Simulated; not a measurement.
# Raman lines of Sb

A single layer of Sb with a hexagonal cell, 1.6 Å from its lowest to its highest nuclei; a = 4.043 Å in the plane. The modes were computed with PBEsol by linear response (a plane-wave cutoff of 420 eV and 9 × 9 × 1 k-points). Each line is drawn with a width of 6 cm⁻¹, chosen for the plot; the lines are those of transverse modes.

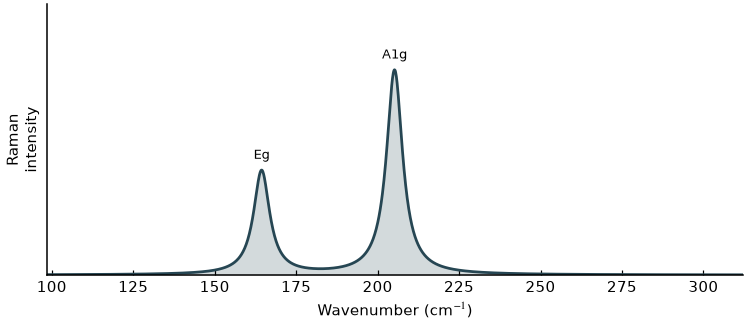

The primitive cell has two atoms, so there are 3 optical modes at the zone centre; they fall on two frequencies. In the Raman spectrum the A1g mode at 205.2 cm⁻¹ is the strongest. The crystal has a centre of inversion, so no mode shows in both spectra. Away from the zone centre this structure has imaginary frequencies with PBEsol, so it isn't stable at this level.

Run time: 5.3 min on 8 threads of Intel Xeon Platinum 8488C (Sapphire Rapids), shared host (DFPT phonons and Raman tensors, PBEsol, Sb, 2 atoms, k-mesh 9×9×1, cutoff 420 eV).
